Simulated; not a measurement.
# Offsets and T(E) for GaN/MgO

Wanted: offsets, T(E) and decay with thickness for GaN/MgO. The lead is GaN rock salt(001) and the layer set into it MgO rock salt(001), on a common net of side 3.019 Å (+0.0 % and +0.5 % against typed lattice constants near PBE's). Layer spacings come from each crystal relaxed along the normal on that net, and the joins take the mean spacing. The first steps treat the bulk crystals alone.

Main program and level: unnamed code; PBE DFT, plane waves, PAW files, in the first sound run; inputs show where later runs differ.

### Step 1. The starting structure

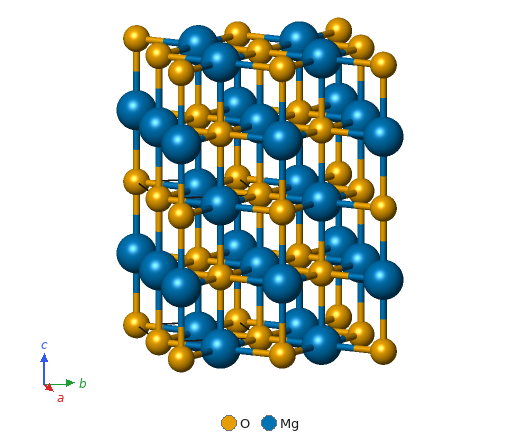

The starting structure, seen slightly off an axis (oxygen orange, magnesium blue). 2×2×2 cells are drawn. Some periodic images of atoms are drawn too.

As a file:

```cif
data_structure
_symmetry_space_group_name_H-M 'I4/mmm'
_symmetry_Int_Tables_number 139
_cell_length_a 3.0190
_cell_length_b 3.0190
_cell_length_c 4.2363
_cell_angle_alpha 90.000
_cell_angle_beta 90.000
_cell_angle_gamma 90.000
_cell_volume 38.61
loop_
_atom_site_label
_atom_site_type_symbol
_atom_site_symmetry_multiplicity
_atom_site_Wyckoff_symbol
_atom_site_fract_x
_atom_site_fract_y
_atom_site_fract_z
_atom_site_occupancy
O1 O 2 a 0.00000 0.00000 0.00000 1
Mg1 Mg 2 b 0.00000 0.00000 0.50000 1
```

### Step 2. Relaxing along the normal, strain 0.0046, crystal MgO rock salt(001)

The crystal is held to the common net and relaxed along the normal.

Input file input.yaml:

```yaml
crystal:
  lattice:
    - [3.019, 0.0, 0.0]
    - [0.0, 3.019, 0.0]
    - [0.0, 0.0, 4.2363424786]
  atoms:
    - { symbol: O, position: [0.0, 0.0, 0.0] }
    - { symbol: Mg, position: [0.5, 0.5, 0.0] }
    - { symbol: O, position: [0.5, 0.5, 0.5] }
    - { symbol: Mg, position: [0.0, 0.0, 0.5] }
kpoints:
  mp_grid: { grid: [8, 8, 6] }
scf:
  occupations: { method: fixed }
  max_iter: 120
hamiltonian:
  xc: pbe
output: {}
relax:
  f_tol: 0.01
  max_steps: 40
  cell: { fix: [a, b, angles] }
```

Started as:

```bash
dft run input.yaml --threads 4 --pin off --max-ram 10240MiB --backend cpu --events-out ev --progress --plain --runs-dir out
```

Numbers of over 12 decimals in the logs are rounded to 6 here.

What it wrote:

```text
Engine: dft, x86_64-unknown-linux-gnu
Pseudopotentials: kind: paw
Pseudopotential: O, paw, valence charge 6, recommended cutoff 420 eV (normal), O.paw
Pseudopotential: Mg, paw, valence charge 10, recommended cutoff 420 eV (normal), Mg.paw
Functional definition: PBE
  parameter kappa = 0.804
  parameter beta = 0.066725
  exchange = pbe_x(kappa = kappa, mu = beta*pi^2/3)
  correlation = pbe_c(beta = beta)
Crystal: 4 atoms, lattice volume = 38.612 Å³
Basis set: ecut = 420 eV, 727 PW (Γ), exchange–correlation on 48×48×60 points (8 copies of the dense FFT grid, shifted against one another)
Bands: 20, of which v1, the nominal top of the filled ones, is band 16 counted from 1 (15 counted from 0)
Symmetry: 32 space group operations
Space group: I4/mmm (ITA 139), of the structure as read, at distance tolerance 3.4e-5 Å
k-points: 60 of 384
Non-local potential: O, projectors of the file, l = 0: 2, l = 1: 2, l = 2: 1
Non-local potential: Mg, projectors of the file, l = 0: 3, l = 1: 2, l = 2: 1
PAW form: soft (Blöchl's): semilocal exchange-correlation on the pseudo side does not see the compensation charge
PAW one-centre angular grid: O, 110 points (default); XC on 64 Gauss nodes
PAW one-centre angular grid: Mg, 110 points (default); XC on 64 Gauss nodes
Initial density: superposition of atomic densities (neutral atoms: chi_scale 0, normalization atom), corrected by the library's trained network
Initial wavefunctions: pseudopotential atomic-orbital guess
Functional: x = pbe(κ = 0.804, μ = 0.219515), c = pbe(β = 0.066725)
SCF iter   1: F=—  HF=-4988.277160 eV  |F-HF|=—  |Δ(HF+E_count)|=         —  Δρ=5.32e-4  dr2=1.96e-5  ethr=1.77e-3  ⟨swp⟩=4.7  Hψ=4950  notcnv=0  defer=91
preconditioner: auto → none  [insulator: Δε(μ)=4.425 eV  Ē_g=15.597 eV  n_scr=14 (ndim 8)  ℏωp=23.9 eV  f_vac=0.000  ε∞_Penn≈3.3]
SCF iter   2: F=—  HF=-4988.276783 eV  |F-HF|=—  |Δ(HF+E_count)|=   3.77e-4  Δρ=2.85e-4  dr2=7.36e-6  ethr=6.12e-8  ⟨swp⟩=2.6  Hψ=2811  notcnv=0  defer=118
SCF iter   3: F=—  HF=-4988.276842 eV  |F-HF|=—  |Δ(HF+E_count)|=   5.87e-5  Δρ=1.46e-4  dr2=1.63e-6  ethr=2.30e-8  ⟨swp⟩=2.0  Hψ=1679  notcnv=0  defer=120
iter 4 did not close the SCF: its close was put off for the readings that it lacked (scf_convergence_deferred on its scf_iter line)
SCF iter   4: F=-4988.276865 eV  HF=-4988.276864 eV  |F-HF|=6.76e-7  |Δ(HF+E_count)|=   2.26e-5  Δρ=2.45e-5  dr2=2.53e-8  ethr=5.08e-9  ⟨swp⟩=2.0  Hψ=1684  notcnv=0  defer=118
iter 5 did not close the SCF: its close was put off for the readings that it lacked (scf_convergence_deferred on its scf_iter line)
SCF iter   5: F=-4988.276865 eV  HF=-4988.276865 eV  |F-HF|=8.14e-9  |Δ(HF+E_count)|=   6.83e-7  Δρ=6.09e-6  dr2=4.39e-9  ethr=7.91e-11  ⟨swp⟩=2.0  Hψ=2160  notcnv=0  defer=118
SCF iter   6: F=-4988.276865 eV  HF=-4988.276865 eV  |F-HF|=1.17e-10  |Δ(HF+E_count)|=   1.05e-8  Δρ=8.18e-7  dr2=1.18e-10  ethr=1.37e-11  ⟨swp⟩=1.9  Hψ=3703  notcnv=0
SCF 1 converged in 6 iterations: F = -4988.276865 eV  dr2 = 1.18e-10
  greatest PAW one-centre occupation: 1.000 electrons in one spin orbital (limit 2), on the Mg atom at site 3 (counted from 0), in its partial waves of l = 0
relax step   1: F+E_penalty+E_count = -4988.27686492 eV  Δ(F+E_penalty+E_count) = +0.000e0 eV  max|allowed force component| = 5.245e-30 eV/Å  Δτ_max = 0.0000 Å  P = -0.462 GPa  Ω = 38.612 Å³  fix = [a, b, alpha, beta, gamma]  reactions: a -0.919, b -0.919 GPa  (6 SCF iters, dr2 threshold 1.00e-7 eV, accepted)
Crystal: 4 atoms, lattice volume = 38.629 Å³
Initial density: handed on by an earlier stage of this run
Initial wavefunctions: those handed on with the density
iter 1 solved again at ethr=3.06e-9 eV; its pass at ethr=3.10e-3 eV (dr2=9.80e-7 eV) is discarded
SCF iter   1: F=—  HF=-4988.277120 eV  |F-HF|=—  |Δ(HF+E_count)|=         —  Δρ=6.45e-5  dr2=1.13e-6  ethr=3.06e-9  ⟨swp⟩=2.0  Hψ=5451  notcnv=0  defer=22
automatic band count: iteration 1 solves 19 bands in place of 20: the levels show a gap, and the empty bands left out lie too high to hold charge; the band table lists the bands solved (type scf.n_extra_bands for more)
preconditioner: auto → none  [insulator: Δε(μ)=4.420 eV  Ē_g=15.070 eV  n_scr=14 (ndim 8)  ℏωp=23.9 eV  f_vac=0.000  ε∞_Penn≈3.5]
SCF iter   2: F=—  HF=-4988.276842 eV  |F-HF|=—  |Δ(HF+E_count)|=   2.78e-4  Δρ=3.15e-5  dr2=2.60e-7  ethr=1.25e-9  ⟨swp⟩=3.0  Hψ=4862  notcnv=0
SCF iter   3: F=-4988.276842 eV  HF=-4988.276842 eV  |F-HF|=2.06e-8  |Δ(HF+E_count)|=   5.38e-8  Δρ=1.39e-5  dr2=6.00e-8  ethr=8.12e-10  ⟨swp⟩=2.7  Hψ=3957  notcnv=0
SCF 2 converged in 3 iterations: F = -4988.276842 eV  dr2 = 6.00e-8
relax step   2: F+E_penalty+E_count = -4988.27684231 eV  Δ(F+E_penalty+E_count) = +2.261e-5 eV  max|allowed force component| = 8.184e-30 eV/Å  Δτ_max = 0.0000 Å  P = -0.532 GPa  Ω = 38.629 Å³  energy of the carried Pulay correction = -6.402e-5 eV  fix = [a, b, alpha, beta, gamma]  reactions: a -0.960, b -0.960 GPa  (3 SCF iters, dr2 threshold 4.00e-7 eV, accepted)
Crystal: 4 atoms, lattice volume = 38.672 Å³
iter 1 solved again at ethr=2.32e-8 eV; its pass at ethr=3.10e-3 eV (dr2=7.42e-6 eV) is discarded
SCF iter   1: F=—  HF=-4988.277008 eV  |F-HF|=—  |Δ(HF+E_count)|=         —  Δρ=1.71e-4  dr2=8.50e-6  ethr=2.32e-8  ⟨swp⟩=2.0  Hψ=5450  notcnv=0  defer=10
automatic band count: iteration 1 solves 19 bands in place of 20: the levels show a gap, and the empty bands left out lie too high to hold charge; the band table lists the bands solved (type scf.n_extra_bands for more)
preconditioner: auto → none  [insulator: Δε(μ)=4.411 eV  Ē_g=15.060 eV  n_scr=14 (ndim 8)  ℏωp=23.9 eV  f_vac=0.000  ε∞_Penn≈3.5]
SCF iter   2: F=—  HF=-4988.276724 eV  |F-HF|=—  |Δ(HF+E_count)|=   2.84e-4  Δρ=8.04e-5  dr2=1.71e-6  ethr=2.32e-8  ⟨swp⟩=2.0  Hψ=2100  notcnv=0  defer=22
SCF iter   3: F=—  HF=-4988.276723 eV  |F-HF|=—  |Δ(HF+E_count)|=   3.55e-7  Δρ=3.77e-5  dr2=4.45e-7  ethr=5.33e-9  ⟨swp⟩=2.0  Hψ=1570  notcnv=0  defer=18
SCF iter   4: F=-4988.276723 eV  HF=-4988.276723 eV  |F-HF|=4.48e-10  |Δ(HF+E_count)|=   6.68e-8  Δρ=5.51e-6  dr2=3.79e-9  ethr=8.18e-10  ⟨swp⟩=4.0  Hψ=3767  notcnv=0
SCF 3 converged in 4 iterations: F = -4988.276723 eV  dr2 = 3.79e-9
relax step   3: F+E_penalty+E_count = -4988.27672316 eV  Δ(F+E_penalty+E_count) = +1.192e-4 eV  max|allowed force component| = 2.354e-30 eV/Å  Δτ_max = 0.0000 Å  P = -0.712 GPa  Ω = 38.672 Å³  energy of the carried Pulay correction = -2.268e-4 eV  fix = [a, b, alpha, beta, gamma]  reactions: a -1.066, b -1.066 GPa  (4 SCF iters, dr2 threshold 2.62e-7 eV, accepted)
Initial wavefunctions: pseudopotential atomic-orbital guess (no wavefunctions were taken with the density)
iter 1 solved again at ethr=2.73e-9 eV; its pass at ethr=3.10e-3 eV (dr2=8.72e-7 eV) is discarded
SCF iter   1: F=—  HF=-4988.277187 eV  |F-HF|=—  |Δ(HF+E_count)|=         —  Δρ=1.83e-5  dr2=2.51e-8  ethr=2.73e-9  ⟨swp⟩=3.4  Hψ=8650  notcnv=0  defer=118
preconditioner: auto → none  [insulator: Δε(μ)=4.411 eV  Ē_g=15.580 eV  n_scr=14 (ndim 8)  ℏωp=23.9 eV  f_vac=0.000  ε∞_Penn≈3.4]
SCF iter   2: F=—  HF=-4988.276905 eV  |F-HF|=—  |Δ(HF+E_count)|=   2.81e-4  Δρ=9.65e-6  dr2=7.45e-9  ethr=7.84e-11  ⟨swp⟩=3.0  Hψ=2828  notcnv=0  defer=117
SCF iter   3: F=—  HF=-4988.276905 eV  |F-HF|=—  |Δ(HF+E_count)|=   1.25e-8  Δρ=5.94e-6  dr2=2.87e-9  ethr=2.33e-11  ⟨swp⟩=2.1  Hψ=2162  notcnv=0  defer=117
SCF iter   4: F=—  HF=-4988.276905 eV  |F-HF|=—  |Δ(HF+E_count)|=   1.08e-8  Δρ=2.36e-6  dr2=1.40e-9  ethr=8.98e-12  ⟨swp⟩=2.3  Hψ=2049  notcnv=0  defer=117
SCF iter   5: F=-4988.276905 eV  HF=-4988.276905 eV  |F-HF|=1.27e-11  |Δ(HF+E_count)|=  2.59e-10  Δρ=4.19e-7  dr2=2.29e-11  ethr=1.00e-12  ⟨swp⟩=3.0  Hψ=4977  notcnv=0
SCF 4 converged in 5 iterations: F = -4988.276905 eV  dr2 = 2.29e-11
relax step   4: F+E_penalty+E_count = -4988.27690550 eV  Δ(F+E_penalty+E_count) = -1.823e-4 eV  max|allowed force component| = 8.838e-30 eV/Å  Δτ_max = 0.0000 Å  P = -0.700 GPa  Ω = 38.672 Å³  fix = [a, b, alpha, beta, gamma]  reactions: a -1.060, b -1.060 GPa  stress off target by 1.93e-2 GPa on what of the cell is left free  SCF on the basis re-selected at this cell (its energy is not comparable with the rows above)  (5 SCF iters)
basis re-selected at this cell: Δ(F+E_penalty+E_count) = -1.823e-4 eV, ΔP = +0.011 GPa vs the last step (what re-selecting the basis moved, of the pressure what is left beyond the Pulay correction that the steps carried, after the strain that the cell walked since its last selection, with what the two solves' SCF thresholds leave and, on support functions, any second-order correction that the steps lacked; it is no m [...]
SCF converged after 5 iterations
Free energy (F): -4988.276905 eV
Harris-Foulkes:  -4988.276905 eV  (|F-HF|=1.27e-11)
Internal energy: -4988.276905 eV  (E = F + TS)
E sigma→0 (E₀):  -4988.276905 eV
Fermi energy:    7.720555 eV
--- Per-component energies (eV) ---
  E_band       = -599.291731
  E_kinetic    = 509.739299
  E_local      = -3248.099625  (includes V_loc(G=0)·N_el)
  E_nonlocal   = 285.492717
  E_hartree    = 1124.138798
  E_xc         = -209.959570
  E_vxc        = -269.014840  (∫ρ·V_xc dr)
  E_paw        = -900.305207  (= ΣΔE_a)
  E_vpaw       = -125.691735  (= ΣTr[D̂ρ^β])
  E_aug_tail   = 0.004924  (compensation charges beyond the density's cutoff)
  E_ewald      = -2549.288241
  E_smearing   = -0.000000  (= −TS)
  E_closure    = -0.000000  (closes the sum)
  Σ components = -4988.276905   (vs F -4988.276905, Δ=0.00e0)
--- Forces (eV/Å), atoms counted from 1 ---
  atom   1  O     -0.00000000     0.00000000     0.00000000
  atom   2  Mg     0.00000000     0.00000000     0.00000000
  atom   3  O      0.00000000     0.00000000    -0.00000000
  atom   4  Mg    -0.00000000    -0.00000000     0.00000000
  max |Σ_I F_I| component: 1.51e-29 eV/Å
--- Stress (GPa, compression-positive) ---
       -1.059974       0.000000       0.000000
        0.000000      -1.059974       0.000000
        0.000000       0.000000       0.019270
  P = ⅓ Tr σ = -0.7002 GPa (-7.002 kbar)
--- Relaxed structure (3 steps of the walk, 3 accepted, 1 SCFs on fresh bases) ---
  F+E_penalty+E_count = -4988.27690550 eV   max|allowed force component| = 8.838e-30 eV/Å   (the final SCF, on the basis selected at the relaxed cell)
  cell:  # Å, volume = 38.6724 Å³
    - [3.019, 0, 0.0]
    - [0, 3.019, 0.0]
    - [0.0, 0.0, 4.243020]
  atoms:
    - { symbol: O, position: [0, 0, 0.0] }
    - { symbol: Mg, position: [0.5, 0.5, 0.0] }
    - { symbol: O, position: [0.5, 0.5, 0.500000] }
    - { symbol: Mg, position: [0, 0, 0.500000] }
```

The job ended after 0.82 s (4 threads of AMD EPYC 9R45, shared host; peak memory 0.38 GiB).

Step by step:

| step | energy less that of the first step (eV) | largest force component (eV/Å) | pressure (GPa) | volume (Å³) |
| --- | --- | --- | --- | --- |
| 1 | 0.0000 | 0.0000 | -0.46 | 38.61 |
| 2 | 0.0000 | 0.0000 | -0.53 | 38.63 |
| 3 | 0.0001 | 0.0000 | -0.71 | 38.67 |
| 4* | 0.0000 | 0.0000 | -0.70 | 38.67 |

Relaxation steps marked * repeat the geometry before them on a plane-wave basis chosen anew for their cell, so energy and pressure can jump there.

Forces are held to the 32 operations that the run works with; a distortion that breaks them can't arise in this run.

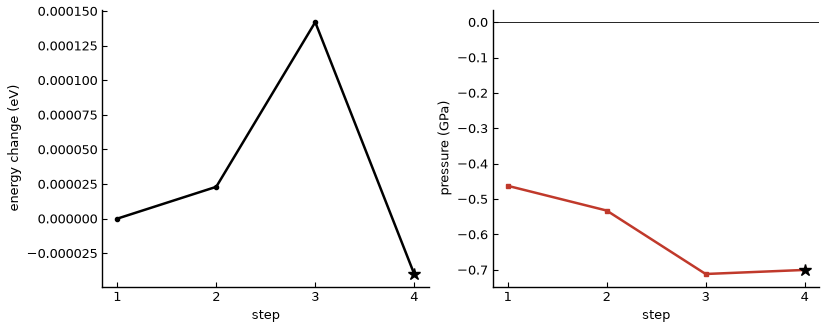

Energy and pressure along the relaxation. Stars mark steps on a basis chosen anew.

| conventional cell, symmetrised | before | after | change |
| --- | --- | --- | --- |
| a (Å) | 3.019 | 3.019 | +0.0 % |
| b (Å) | 3.019 | 3.019 | +0.0 % |
| c (Å) | 4.236 | 4.243 | +0.2 % |
| volume (Å³/atom) | 9.65 | 9.67 | +0.2 % |

The relaxed structure:

```xyz
4
Lattice="3.0190 0.0000 0.0000 0.0000 3.0190 0.0000 0.0000 0.0000 4.2430" Properties=species:S:1:pos:R:3 pbc="T T T"
O     0.0000    0.0000    0.0000
Mg    1.5095    1.5095    0.0000
O     1.5095    1.5095    2.1215
Mg    0.0000    0.0000    2.1215
```

Numbers from this step:

* free energy: -4988.2769 eV
* Fermi energy: 7.721 eV
* pressure: -0.7002 GPa

### Step 3. Band edges, strain 0.0046, crystal MgO rock salt(001)

The band edges of this cell are searched, off the mesh as well.

input.yaml, as its differences from that of step 2:

```diff
@@ -4,3 +4,3 @@
     - [0.0, 3.019, 0.0]
-    - [0.0, 0.0, 4.2363424786]
+    - [0.0, 0.0, 4.2430197858]
   atoms:
@@ -12,2 +12,3 @@
   mp_grid: { grid: [8, 8, 6] }
+  band_path: { path: [VBM, CBM], npoints: 24 }
 scf:
@@ -17,6 +18,7 @@
   xc: pbe
-output: {}
-relax:
-  f_tol: 0.01
-  max_steps: 40
-  cell: { fix: [a, b, angles] }
+output:
+  eigenvalues: true
+checkpoint:
+  write: MgO.run
+  compress: false
+  write_wavefunctions: false
```

What it wrote:

```text
[...]
Crystal: 4 atoms, lattice volume = 38.672 Å³
Basis set: ecut = 420 eV, 727 PW (Γ)
Bands: 20, of which v1, the nominal top of the filled ones, is band 16 counted from 1 (15 counted from 0)
Symmetry: 32 space group operations
[...]
k-points: 60 of 384
[...]
SCF iter   1: F=—  HF=-4988.277174 eV  |F-HF|=—  |Δ(HF+E_count)|=         —  Δρ=5.32e-4  dr2=1.99e-5  ethr=1.77e-3  ⟨swp⟩=4.7  Hψ=4947  notcnv=0  defer=90
[...]
SCF iter   6: F=-4988.277134 eV  HF=-4988.277134 eV  |F-HF|=1.42e-10  |Δ(HF+E_count)|=   1.13e-8  Δρ=8.33e-7  dr2=1.19e-10  ethr=1.21e-11  ⟨swp⟩=4.2  Hψ=4774  notcnv=0
SCF 1 converged in 6 iterations: F = -4988.277134 eV  dr2 = 1.19e-10
[...]
NSCF: frozen V_eff on 40 k-points
[...]
SCF converged after 6 iterations
Free energy (F): -4988.277134 eV
[...]
Internal energy: -4988.277134 eV  (E = F + TS)
E sigma→0 (E₀):  -4988.277134 eV
Fermi energy:    7.720536 eV
[...]
--- Band table (eV; the first three rows and the last of 60) ---
  k-point 0: bands = [... 12 lower, 6.4056, 7.7057, 7.7205, 7.7205, 12.1312, 16.7737, 17.3354, 20.5167]
  k-point 1: bands = [... 12 lower, 6.4804, 7.1843, 7.6144, 7.6144, 12.7360, 16.9989, 17.2564, 20.5918]
  k-point 2: bands = [... 12 lower, 6.6924, 6.6924, 7.3433, 7.3433, 14.0294, 16.6546, 17.6724, 20.3109]
  k-point 59: bands = [... 12 lower, 4.8940, 4.8940, 5.9905, 5.9905, 19.1442, 19.1442, 19.1442, 19.1442]
```

The job ended after 0.63 s (4 threads; peak memory 0.38 GiB; 1.7 s of CPU time).

In the SCF lines HF is the Harris–Foulkes energy and dr2 the Hartree energy of the density residual, in eV; the loop may stop once dr2 is under the threshold and the program's other checks hold. Hψ counts applications of the Hamiltonian.

Numbers from this step:

* free energy: -4988.2771 eV
* gap on the k-mesh: 4.411 eV
* gap on path: 4.411 eV, by band count; negative where bands overlap
* edge places on path: 0, 0 1/A along the path

Levels at VBM (eV): -3.91, -1.31, -1.31, -0.01, 0.00, 0.00, 4.41.

The searched edges give 4.41 eV, as on the mesh.

(Continued in part 2 of 5.)

[Logs are printed without paths, hosts, clocks, repeated set-up lines and the standing remarks that a program may print on its own settings, such as how far it seeks lower states.]

[Hosts, paths, dates, database ids (printed as entryN), source tags and the programs' standing remarks are cut or masked in the printed files.]
